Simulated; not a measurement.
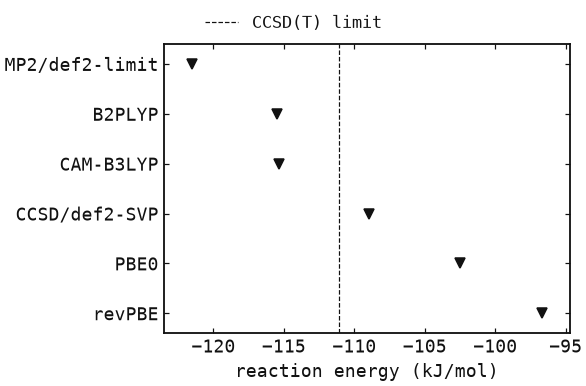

Electronic reaction energy of BSi₂NH₈ (BN[SiH2][SiH3]) + HCl (Cl) → BSiNH₅Cl (BN[SiH2]Cl) + SiH₄ ([SiH4]) (SMILES in brackets) at several levels (functionals in def2-TZVPP unless a basis is named), isolated molecules at PBE0-D4 triple-zeta geometries, minima by their frequencies, no zero-point or thermal terms. The line is frozen-core CCSD(T) at the basis limit (MP2 extrapolated from triple and quadruple zeta, plus CCSD(T) less MP2 in a smaller set). B2PLYP holds a correlation term that converges slowly with the basis, so part of the distance to the limit is basis error. No dispersion term is added to B2PLYP. The distance of CCSD/def2-SVP to the limit includes basis error.

### What do zero-point energy and temperature add?

Zero-point change 4.4 kJ/mol; at 298.15 K and 1 bar the CCSD(T) limit plus thermal terms gives an enthalpy of reaction of −109.4 and a free energy of −105.4 kJ/mol (harmonic PBE0-D4 modes, ideal gas).

### What range do the values span, the line included?

From −121.5 kJ/mol (MP2/def2-limit) to −96.7 kJ/mol (revPBE).

Caveats: one conformer of each flexible molecule.
